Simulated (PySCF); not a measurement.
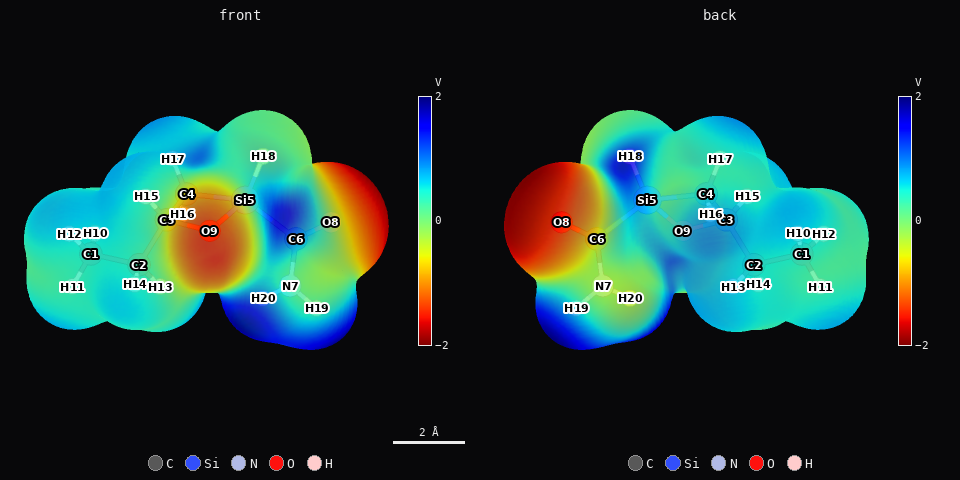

The picture shows: C5H11NO2Si. The molecular electrostatic potential painted on the density surface at 0.002 e/bohr³, seen from the front and from behind; the colour scale runs from red (negative) to blue (positive).

Geometry: GFN2-xTB.

All numbers below come from PySCF 2.14.0, PBE0/pcSseg-1, SCF density, gas phase, non-relativistic.

```xyz
20

C    -2.7624   -0.9113    0.0169
C    -1.3713   -0.8229    0.6315
C    -0.7682    0.5594    0.4527
C    -0.3066    0.9061   -0.9684
Si    1.3672    1.2586   -0.1239
C     2.9324    0.1991   -0.4290
N     2.9447   -1.0097    0.1740
O     3.8515    0.5882   -1.1216
O     0.4883    0.6522    1.1504
H    -2.7296   -0.6569   -1.0398
H    -3.1581   -1.9187    0.1179
H    -3.4421   -0.2224    0.5132
H    -0.7065   -1.5553    0.1668
H    -1.4192   -1.0427    1.7001
H    -1.4353    1.3201    0.8675
H    -0.3567    0.0553   -1.6420
H    -0.8330    1.7418   -1.4155
H     1.7027    2.6743   -0.0022
H     3.7684   -1.5896    0.1121
H     2.2286   -1.2524    0.8361
```

### Which sites attract a positive test charge, and which a negative one?

A positive charge is drawn to the negative regions and a negative charge to the positive ones. The most negative region (about −2.0 V) lies over O8, the most positive (about +1.9 V) over H19 and H20. O8 is a likely acceptor of a hydrogen bond.

### How polar is the molecule by this calculation?

Its dipole moment is 3.42 D.

Cost: the PBE0/pcSseg-1 NMR shielding run behind this (20 atoms in its input) took 2.7 min of wall time on one thread of Intel Xeon at 2.5 GHz, with a peak memory of 0.96 GiB. The host was shared with other jobs, which can slow a run.
